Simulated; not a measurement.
# (110) slab of diamond Si, 13.4 Å thick as cut, ended by Br

Aim: relax the faces, then place the frontier levels against the vacuum by PBEsol and HSE06.

Method: density functional theory, PAW datasets, plane waves.

### 1 The starting cell

20 atoms (16 Si, 4 Br); a = 3.842 Å, b = 5.433 Å, c = 28.945 Å, α = 90.00°, β = 90.00°, γ = 90.00°. All atoms were shaken off their sites by about 0.02 Å along each axis.

Plan of the steps: (2) PBEsol relaxation at a 6×4×1 mesh, on 1 × NVIDIA H100 80GB HBM3 with 2 threads of AMD EPYC 7R13; (3) HSE06 single point at a 4×3×1 mesh, on 1 × NVIDIA H100 80GB HBM3 with 2 threads of AMD EPYC 7R13.

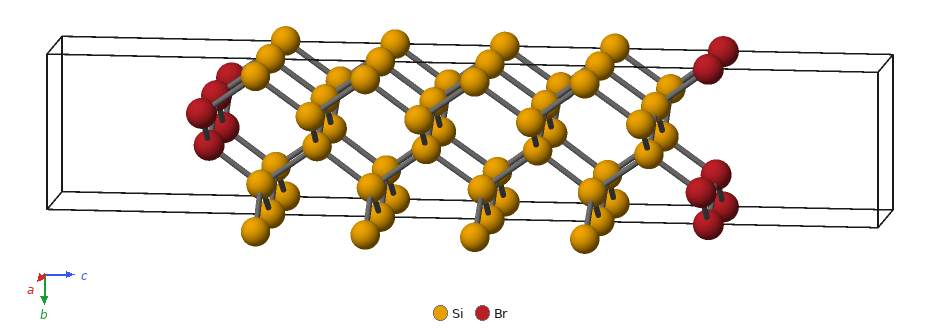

Start, viewed from the side, with c running across the picture; silicon amber, bromine red. 2×1×1 cells are drawn. Atoms on faces are repeated.

### 2 Relaxing the atoms with PBEsol

in.yaml reads:

```yaml
crystal:
  lattice:
    - [2.716395, -2.716395, 0.000000]
    - [0.000000, 0.000000, 5.432790]
    - [-20.467537, -20.467537, 0.000000]
  atoms:
    - { symbol: Si, position: [0.002903, 0.002244, 0.532965] }
    - { symbol: Si, position: [0.996308, 0.998157, 0.268936] }
    - { symbol: Si, position: [0.001314, 0.251784, 0.732673] }
    - { symbol: Si, position: [0.000602, 0.252864, 0.465892] }
    - { symbol: Si, position: [0.995301, 0.999283, 0.665224] }
    - { symbol: Si, position: [0.997262, 0.002880, 0.401012] }
    - { symbol: Si, position: [0.004965, 0.254121, 0.600380] }
    - { symbol: Si, position: [0.999400, 0.248835, 0.335016] }
    - { symbol: Si, position: [0.499250, 0.502949, 0.733366] }
    - { symbol: Si, position: [0.502867, 0.501843, 0.465660] }
    - { symbol: Si, position: [0.503813, 0.754983, 0.665575] }
    - { symbol: Si, position: [0.509221, 0.755500, 0.399648] }
    - { symbol: Si, position: [0.502301, 0.495023, 0.599516] }
    - { symbol: Si, position: [0.489165, 0.500101, 0.333847] }
    - { symbol: Si, position: [0.496868, 0.751675, 0.532981] }
    - { symbol: Si, position: [0.503685, 0.749791, 0.266620] }
    - { symbol: Br, position: [0.996204, 0.243829, 0.203938] }
    - { symbol: Br, position: [0.013589, 0.003073, 0.796178] }
    - { symbol: Br, position: [0.495490, 0.741358, 0.796122] }
    - { symbol: Br, position: [0.490308, 0.507538, 0.203970] }
kpoints:
  mp_grid: { grid: [6, 4, 1] }
hamiltonian:
  xc: pbesol
scf:
  occupations: { method: fermi_dirac, width: 0.01 }
relax:
  f_tol: 0.03
  max_steps: 80
  escape_saddle: false
  adjacent_minimum: "off"
output:
  forces: true
  eigenvalues: true
  populations: true
```

The run is started by

```bash
$ dft run in.yaml --threads 2 --pin off --max-ram 20900MiB --runs-dir r --events-out ev --progress --plain --backend cuda --devices 0, --max-vram 18GiB
```

Output:

```text
Pseudopotentials: kind: paw
Functional definition: PBEsol
  exchange = pbesol_x
  correlation = pbesol_c
Crystal: 20 atoms, lattice volume = 604.104 Å³
Basis set: ecut = 420 eV, 11815 PW (Γ), exchange–correlation on 54×80×400 points (8 copies of the dense FFT grid, shifted against one another)
Bands: 66, of which v1, the nominal top of the filled ones, is band 46 counted from 1 (45 counted from 0)
Symmetry: 1 space group operations
Space group: P1 (ITA 1), of the structure as read, at distance tolerance 8.5e-5 Å
k-points: 14 of 24 (time reversal used)
Non-local potential: Si, projectors of the file, l = 0: 2, l = 1: 2, l = 2: 2
Non-local potential: Br, projectors of the file, l = 0: 2, l = 1: 2, l = 2: 2
PAW form: soft (Blöchl's): semilocal exchange-correlation on the pseudo side does not see the compensation charge
PAW frozen core: Si, regenerated for the run's functional, and the local potential with it (the file was generated under x = pbe(κ = 0.804, μ = 0.2195149727645171), c = pbe(β = 0.06672455060314922))
PAW frozen core: Br, regenerated for the run's functional, and the local potential with it (the file was generated under x = pbe(κ = 0.804, μ = 0.2195149727645171), c = pbe(β = 0.06672455060314922))
PAW one-centre angular grid: Si, 110 points (default); XC on 64 Gauss nodes
PAW one-centre angular grid: Br, 110 points (default); XC on 64 Gauss nodes
Initial density: superposition of atomic densities (neutral atoms: chi_scale 0, normalization atom), corrected by the library's trained network
Initial wavefunctions: pseudopotential atomic-orbital guess
Functional: x = pbesol(κ = 0.804, μ = 0.12345679012345678), c = pbesol(β = 0.046)
SCF iter   1: F=—  HF=-20884.582428 eV  |F-HF|=—  |Δ(HF+E_count)|=         —  Δρ=4.34e-3  dr2=9.70e-1  ethr=1.77e-3  ⟨swp⟩=9.1  Hψ=5428  notcnv=0  defer=41
preconditioner: auto → Resta (q_TF=auto, 1.994 Å⁻¹)  ε∞=4.0  [insulator: Δε(μ)=0.404 eV  Ē_g=8.135 eV  σ=0.010 eV  W_gap=1.00  n_scr=70 (ndim 8)  ℏωp=14.1 eV  f_vac=0.292  D(μ)=0.00/eV (n_scr^D=0)  ε∞_Penn≈4.0  vacuum switching on, ρ_ref=4.8e-3 e/Å³]
SCF iter   2: F=—  HF=-20884.557566 eV  |F-HF|=—  |Δ(HF+E_count)|=   2.49e-2  Δρ=3.61e-3  dr2=1.34e0  ethr=1.05e-3  ⟨swp⟩=2.6  Hψ=1141  notcnv=0  defer=173
preconditioner: auto → LDOS  [insulator: Δε(μ)=0.091 eV  Ē_g=8.151 eV  σ=0.010 eV  W_gap=0.53  n_scr=70 (ndim 8)  ℏωp=14.2 eV  f_vac=0.293  D(μ)=4.72/eV (n_scr^D=16)  ε∞_Penn≈4.0  β→1.0]
SCF iter   3: F=—  HF=-20884.480184 eV  |F-HF|=—  |Δ(HF+E_count)|=   7.74e-2  Δρ=1.20e-3  dr2=1.58e-2  ethr=1.05e-3  ⟨swp⟩=2.0  Hψ=891  notcnv=0  defer=173
SCF iter   4: F=—  HF=-20884.482540 eV  |F-HF|=—  |Δ(HF+E_count)|=   2.36e-3  Δρ=8.29e-4  dr2=6.62e-2  ethr=1.72e-5  ⟨swp⟩=3.1  Hψ=1826  notcnv=0  defer=180
SCF iter   5: F=—  HF=-20884.479924 eV  |F-HF|=—  |Δ(HF+E_count)|=   2.62e-3  Δρ=1.25e-4  dr2=8.50e-4  ethr=1.72e-5  ⟨swp⟩=2.2  Hψ=981  notcnv=0  defer=180
SCF iter   6: F=—  HF=-20884.480002 eV  |F-HF|=—  |Δ(HF+E_count)|=   7.82e-5  Δρ=8.03e-5  dr2=3.64e-4  ethr=9.24e-7  ⟨swp⟩=2.4  Hψ=1293  notcnv=0  defer=180
SCF iter   7: F=-20884.479964 eV  HF=-20884.479979 eV  |F-HF|=1.47e-5  |Δ(HF+E_count)|=   2.30e-5  Δρ=2.34e-5  dr2=1.72e-5  ethr=2.45e-8  ⟨swp⟩=17.0  Hψ=6679  notcnv=0
SCF 1 converged in 7 iterations: F = -20884.479964 eV  dr2 = 1.72e-5
relax step   1: F+E_penalty+E_count = -20884.47996433 eV  Δ(F+E_penalty+E_count) = +0.000e0 eV  max|allowed force component| = 7.290e0 eV/Å  Δτ_max = 0.0000 Å  (7 SCF iters, dr2 threshold 2.25e-5 eV, accepted)
Initial density: handed on by an earlier stage of this run
Initial wavefunctions: those handed on with the density
iter 1 solved again at ethr=4.59e-4 eV; its pass at ethr=3.10e-3 eV (dr2=4.22e-1 eV) is discarded
SCF iter   1: F=—  HF=-20888.949176 eV  |F-HF|=—  |Δ(HF+E_count)|=         —  Δρ=5.30e-3  dr2=4.06e-1  ethr=4.59e-4  ⟨swp⟩=1.4  Hψ=4121  notcnv=0  defer=154
preconditioner: auto → Resta (q_TF=auto, 1.994 Å⁻¹)  ε∞=3.8  [insulator: Δε(μ)=0.741 eV  Ē_g=8.703 eV  σ=0.010 eV  W_gap=1.00  n_scr=70 (ndim 8)  ℏωp=14.5 eV  f_vac=0.288  D(μ)=0.00/eV (n_scr^D=0)  ε∞_Penn≈3.8  vacuum switching on, ρ_ref=5.5e-3 e/Å³]
SCF iter   2: F=—  HF=-20888.898512 eV  |F-HF|=—  |Δ(HF+E_count)|=   5.07e-2  Δρ=3.18e-3  dr2=1.03e-1  ethr=4.42e-4  ⟨swp⟩=2.6  Hψ=1095  notcnv=0  defer=156
SCF iter   3: F=—  HF=-20888.889137 eV  |F-HF|=—  |Δ(HF+E_count)|=   9.38e-3  Δρ=1.62e-3  dr2=2.46e-2  ethr=1.12e-4  ⟨swp⟩=2.5  Hψ=1178  notcnv=0  defer=194
SCF iter   4: F=—  HF=-20888.886187 eV  |F-HF|=—  |Δ(HF+E_count)|=   2.95e-3  Δρ=5.50e-4  dr2=3.84e-3  ethr=2.67e-5  ⟨swp⟩=2.1  Hψ=1298  notcnv=0  defer=195
SCF iter   5: F=—  HF=-20888.885787 eV  |F-HF|=—  |Δ(HF+E_count)|=   4.00e-4  Δρ=1.47e-4  dr2=1.37e-4  ethr=4.18e-6  ⟨swp⟩=2.0  Hψ=1353  notcnv=0  defer=195
SCF iter   6: F=-20888.885823 eV  HF=-20888.885849 eV  |F-HF|=2.55e-5  |Δ(HF+E_count)|=   6.16e-5  Δρ=3.59e-5  dr2=4.16e-5  ethr=1.09e-7  ⟨swp⟩=15.1  Hψ=6497  notcnv=0
SCF 2 converged in 6 iterations: F = -20888.885823 eV  dr2 = 4.16e-5
relax step   2: F+E_penalty+E_count = -20888.88582327 eV  Δ(F+E_penalty+E_count) = -4.406e0 eV  max|allowed force component| = 4.244e0 eV/Å  Δτ_max = 0.1949 Å  (6 SCF iters, dr2 threshold 1.00e-4 eV, accepted)
iter 1 solved again at ethr=9.31e-5 eV; its pass at ethr=3.10e-3 eV (dr2=8.56e-2 eV) is discarded
SCF iter   1: F=—  HF=-20891.119882 eV  |F-HF|=—  |Δ(HF+E_count)|=         —  Δρ=4.49e-3  dr2=8.44e-2  ethr=9.31e-5  ⟨swp⟩=2.1  Hψ=4528  notcnv=0  defer=195
preconditioner: auto → Resta (q_TF=auto, 1.994 Å⁻¹)  ε∞=3.8  [insulator: Δε(μ)=0.722 eV  Ē_g=8.645 eV  σ=0.010 eV  W_gap=1.00  n_scr=70 (ndim 8)  ℏωp=14.5 eV  f_vac=0.285  D(μ)=0.00/eV (n_scr^D=0)  ε∞_Penn≈3.8  vacuum switching on, ρ_ref=5.4e-3 e/Å³]
[... from here the SCF cycle lines were not kept, up to the last twenty ...]
relax step   3: F+E_penalty+E_count = -20891.10645526 eV  Δ(F+E_penalty+E_count) = -2.221e0 eV  max|allowed force component| = 1.559e0 eV/Å  Δτ_max = 0.1947 Å  (5 SCF iters, dr2 threshold 1.00e-4 eV, accepted)
[... from here on, the SCF cycles and remarks between the steps are left out ...]
relax step   4: F+E_penalty+E_count = -20891.85633252 eV  Δ(F+E_penalty+E_count) = -7.499e-1 eV  max|allowed force component| = 2.860e-1 eV/Å  Δτ_max = 0.1960 Å  (6 SCF iters, dr2 threshold 1.00e-4 eV, accepted)
relax step   5: F+E_penalty+E_count = -20891.89819661 eV  Δ(F+E_penalty+E_count) = -4.186e-2 eV  max|allowed force component| = 1.127e-1 eV/Å  Δτ_max = 0.2000 Å  (6 SCF iters, dr2 threshold 5.11e-6 eV, accepted)
relax step   6: F+E_penalty+E_count = -20891.93158818 eV  Δ(F+E_penalty+E_count) = -3.339e-2 eV  max|allowed force component| = 2.122e-1 eV/Å  Δτ_max = 0.2000 Å  (8 SCF iters, accepted)
relax step   7: F+E_penalty+E_count = -20891.97133885 eV  Δ(F+E_penalty+E_count) = -3.975e-2 eV  max|allowed force component| = 2.714e-1 eV/Å  Δτ_max = 0.1954 Å  (6 SCF iters, dr2 threshold 7.00e-6 eV, accepted)
relax step   8: F+E_penalty+E_count = -20892.01197314 eV  Δ(F+E_penalty+E_count) = -4.063e-2 eV  max|allowed force component| = 2.460e-1 eV/Å  Δτ_max = 0.1912 Å  (5 SCF iters, dr2 threshold 7.37e-5 eV, accepted)
relax step   9: F+E_penalty+E_count = -20892.05964549 eV  Δ(F+E_penalty+E_count) = -4.767e-2 eV  max|allowed force component| = 1.882e-1 eV/Å  Δτ_max = 0.2000 Å  (5 SCF iters, dr2 threshold 4.97e-5 eV, accepted)
relax step  10: F+E_penalty+E_count = -20892.09728553 eV  Δ(F+E_penalty+E_count) = -3.764e-2 eV  max|allowed force component| = 1.632e-1 eV/Å  Δτ_max = 0.1947 Å  (5 SCF iters, dr2 threshold 2.07e-5 eV, accepted)
relax step  11: F+E_penalty+E_count = -20892.10988866 eV  Δ(F+E_penalty+E_count) = -1.260e-2 eV  max|allowed force component| = 1.222e-2 eV/Å  Δτ_max = 0.1331 Å  (5 SCF iters, dr2 threshold 1.56e-5 eV, accepted)
relax step  12: F+E_penalty+E_count = -20892.10989095 eV  Δ(F+E_penalty+E_count) = -2.288e-6 eV  max|allowed force component| = 1.244e-2 eV/Å  Δτ_max = 0.0000 Å  (5 SCF iters, accepted)
relax step  13: F+E_penalty+E_count = -20892.10944347 eV  Δ(F+E_penalty+E_count) = +4.475e-4 eV  max|allowed force component| = 5.741e-2 eV/Å  Δτ_max = 0.0514 Å  (7 SCF iters, rejected (line search))
SCF iter   1: F=—  HF=-20892.111193 eV  |F-HF|=—  |Δ(HF+E_count)|=         —  Δρ=6.32e-4  dr2=1.55e-3  ethr=1.92e-5  ⟨swp⟩=3.9  Hψ=2442  notcnv=0  defer=199
preconditioner: auto → Resta (q_TF=auto, 1.994 Å⁻¹)  ε∞=3.9  [insulator: Δε(μ)=0.704 eV  Ē_g=8.503 eV  σ=0.010 eV  W_gap=1.00  n_scr=70 (ndim 8)  ℏωp=14.5 eV  f_vac=0.281  D(μ)=0.00/eV (n_scr^D=0)  ε∞_Penn≈3.9  vacuum switching on, ρ_ref=5.2e-3 e/Å³]
SCF iter   2: F=—  HF=-20892.110905 eV  |F-HF|=—  |Δ(HF+E_count)|=   2.88e-4  Δρ=3.33e-4  dr2=4.02e-4  ethr=1.69e-6  ⟨swp⟩=2.0  Hψ=1177  notcnv=0  defer=199
SCF iter   3: F=—  HF=-20892.110494 eV  |F-HF|=—  |Δ(HF+E_count)|=   4.12e-4  Δρ=4.83e-5  dr2=7.67e-5  ethr=4.37e-7  ⟨swp⟩=2.1  Hψ=1336  notcnv=0  defer=199
SCF iter   4: F=—  HF=-20892.110287 eV  |F-HF|=—  |Δ(HF+E_count)|=   2.07e-4  Δρ=1.82e-5  dr2=1.03e-5  ethr=8.34e-8  ⟨swp⟩=2.0  Hψ=1077  notcnv=0  defer=199
SCF iter   5: F=—  HF=-20892.110286 eV  |F-HF|=—  |Δ(HF+E_count)|=   4.49e-7  Δρ=7.20e-6  dr2=6.40e-7  ethr=1.12e-8  ⟨swp⟩=2.0  Hψ=1246  notcnv=0  defer=199
SCF iter   6: F=-20892.110286 eV  HF=-20892.110286 eV  |F-HF|=4.00e-10  |Δ(HF+E_count)|=   1.11e-7  Δρ=2.21e-6  dr2=6.10e-8  ethr=1.09e-10  ⟨swp⟩=13.2  Hψ=5389  notcnv=0
SCF 14 converged in 6 iterations: F = -20892.110286 eV  dr2 = 6.10e-8
relax step  14: F+E_penalty+E_count = -20892.11028629 eV  Δ(F+E_penalty+E_count) = -3.953e-4 eV  max|allowed force component| = 1.942e-2 eV/Å  Δτ_max = 0.0256 Å  (6 SCF iters, accepted)
SCF converged after 6 iterations
Free energy (F): -20892.110286 eV
Harris-Foulkes:  -20892.110286 eV  (|F-HF|=4.00e-10)
Internal energy: -20892.110286 eV  (E = F + TS)
E sigma→0 (E₀):  -20892.110286 eV
Fermi energy:    2.758828 eV
--- Per-component energies (eV) ---
  E_band       = -279.949938
  E_kinetic    = 1183.216706
  E_local      = -15316.660652  (includes V_loc(G=0)·N_el)
  E_nonlocal   = 700.197796
  E_hartree    = 7202.745766
  E_xc         = -1921.721963
  E_vxc        = -1165.601412  (∫ρ·V_xc dr)
  E_paw        = -16795.001549  (= ΣΔE_a)
  E_vpaw       = -86.591757  (= ΣTr[D̂ρ^β])
  E_aug_tail   = 0.000095  (compensation charges beyond the density's cutoff)
  E_ewald      = 4054.239462
  E_core_change = 0.874052  (= ΣΔE_core)
  E_smearing   = -0.000000  (= −TS)
  E_closure    = -0.000000  (closes the sum)
  Σ components = -20892.110286   (vs F -20892.110286, Δ=0.00e0)
--- Forces (eV/Å), atoms counted from 1 ---
  atom   1  Si     0.00003922     0.00045310     0.00159207
  atom   2  Si     0.00148321     0.00116536    -0.00695740
  atom   3  Si     0.00025769     0.00096908     0.00387030
  atom   4  Si    -0.00125036    -0.00167448    -0.00188327
  atom   5  Si     0.00080518     0.00059912     0.00255416
  atom   6  Si     0.00017195     0.00009782     0.00302847
  atom   7  Si     0.00117394     0.00076728    -0.00358783
  atom   8  Si    -0.00108302    -0.00009101    -0.00228854
  atom   9  Si     0.00067246    -0.00033631    -0.00630400
  atom  10  Si     0.00076860     0.00091700    -0.00310557
  atom  11  Si     0.00017263    -0.00018801     0.00070691
  atom  12  Si    -0.00145291    -0.00154309     0.00078344
  atom  13  Si     0.00093059     0.00066466    -0.00059122
  atom  14  Si    -0.00124877    -0.00076183     0.00149282
  atom  15  Si     0.00027918     0.00003600     0.00198701
  atom  16  Si     0.00066336     0.00089394     0.00990057
  atom  17  Br    -0.00383736    -0.00154682    -0.01480324
  atom  18  Br     0.00035749    -0.00076965     0.00417139
  atom  19  Br    -0.00078544    -0.00222479    -0.00997649
  atom  20  Br     0.00190899     0.00259965     0.01941732
  max |Σ_I F_I| component: 2.70e-5 eV/Å
--- Band table (eV; the first three rows and the last of 14) ---
  k-point 0: bands = [... 34 lower levels ..., "1.1241", "1.1630", "1.2999", "1.3524", "1.3875", "1.4925", "1.5984", "1.7172", "2.0960", "2.1136", "2.3082", "2.4069", "3.1107", "3.3454", "3.6112", "3.8037", "4.2867", "4.3601", "4.8721", "4.9275", "4.9955", "5.0968", "5.3279", "5.3713", ... 8 higher levels ...]
  k-point 1: bands = [... 34 lower levels ..., "0.7531", "0.8829", "0.9341", "0.9559", "1.2442", "1.2792", "1.5523", "1.5821", "1.6477", "1.8483", "2.0464", "2.0565", "3.2539", "3.6279", "3.8272", "4.0610", "4.2157", "4.4394", "4.5243", "4.6518", "4.7452", "4.9219", "5.3823", "5.5545", ... 8 higher levels ...]
  k-point 2: bands = [... 34 lower levels ..., "0.6532", "0.7114", "0.8760", "0.8982", "0.9435", "0.9482", "1.1288", "1.1493", "1.3906", "1.3968", "1.9619", "1.9665", "3.3222", "3.7611", "3.9291", "4.1889", "4.2001", "4.3273", "4.5958", "4.6770", "5.0148", "5.0808", "5.5806", "5.5858", ... 8 higher levels ...]
  k-point 13: bands = [... 34 lower levels ..., "0.0244", "0.2156", "0.5654", "0.6509", "0.7257", "0.9524", "0.9997", "1.0825", "1.2355", "1.3457", "1.4024", "1.4249", "3.6739", "4.4394", "4.4886", "4.8604", "5.2987", "5.3119", "5.5580", "5.5702", "5.6090", "5.6180", "5.7658", "5.9070", ... 8 higher levels ...]
--- Relaxed structure (14 steps of the walk, 13 accepted, 0 SCFs on fresh bases) ---
  F+E_penalty+E_count = -20892.11028629 eV   max|allowed force component| = 1.942e-2 eV/Å
  atoms:
    - { symbol: Si, position: [-9.168866580866464e-5, 0.000572359872006291, 0.5326556525391135] }
    - { symbol: Si, position: [1.0006619471895046, 0.9998054005782694, 0.2743416970990762] }
[... 18 atoms left out; the next input holds them all, rounded ...]
--- Löwdin populations: 20 sites ---
  site symbol       q [e]
     0     Si      3.9647
     1     Si      3.8000
     2     Si      3.8000
     3     Si      3.9647
     4     Si      3.9812
     5     Si      3.9688
     6     Si      3.9688
     7     Si      3.9812
     8     Si      3.7774
     9     Si      3.9590
    10     Si      3.9782
    11     Si      3.9564
    12     Si      3.9564
    13     Si      3.9781
    14     Si      3.9590
    15     Si      3.7775
    16     Br      7.0761
    17     Br      7.0762
    18     Br      7.0903
    19     Br      7.0902
  spilling = 0.009738 (of n_electrons = 92.000000)
```

Run time: 2.8 min. Hardware: 1 × NVIDIA H100 80GB HBM3 with 2 threads of AMD EPYC 7R13, shared host; peak host memory 1.4 GiB.

Step by step:

| accepted step | energy change (eV) | largest force component (eV/Å) | SCF cycles |
| --- | --- | --- | --- |
| 1 | 0.000 | 7.290 | 7 |
| 2 | -4.406 | 4.244 | 6 |
| 3 | -6.626 | 1.559 | 5 |
| 4 | -7.376 | 0.286 | 6 |
| 5 | -7.418 | 0.113 | 6 |
| 6 | -7.452 | 0.212 | 8 |
| 7 | -7.491 | 0.271 | 6 |
| 8 | -7.532 | 0.246 | 5 |
| 9 | -7.580 | 0.188 | 5 |
| 10 | -7.617 | 0.163 | 5 |
| 11 | -7.630 | 0.012 | 5 |
| 12 | -7.630 | 0.012 | 5 |
| 13 | -7.630 | 0.019 | 6 |

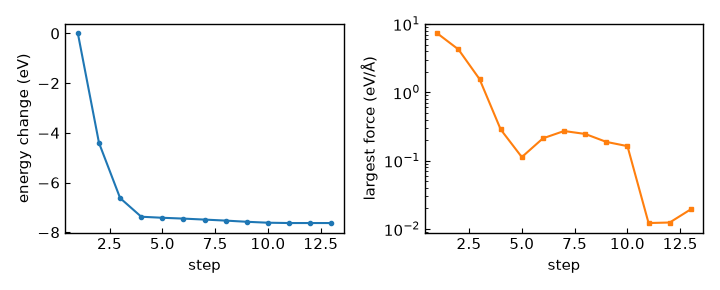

Energy and largest force component along the relaxation.

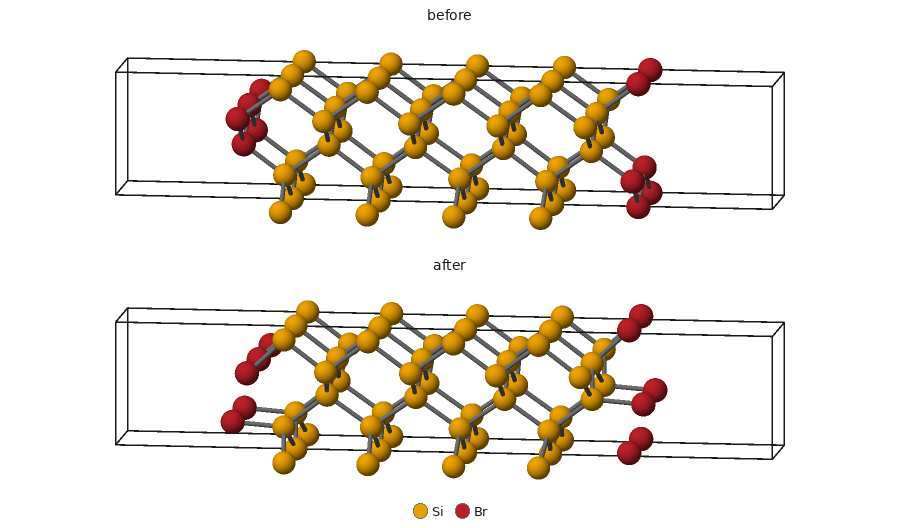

The cell before and after the relaxation. 2×1×1 cells are drawn.

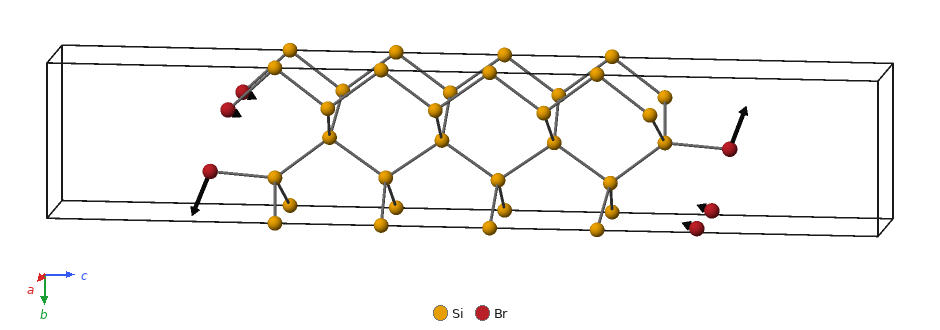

The relaxed cell; black arrows show the larger shifts of the atoms, drawn 1.3 times longer.

Bond lengths by pair after relaxation (within a distance cut, which drops stretched bonds):

| pair | count | mean (Å) | spread (Å) | least | most |
| --- | --- | --- | --- | --- | --- |
| Br–Si | 4 | 2.241 | 0.021 | 2.220 | 2.261 |
| Si–Si | 30 | 2.346 | 0.025 | 2.305 | 2.392 |

Top filled level 2.407 eV, lowest empty level 3.111 eV: 0.70 eV apart at a 6×4×1 mesh.

The top filled level lies 5.43 eV and the lowest empty level 4.73 eV below the vacuum level.

[end of part 1 of 2]
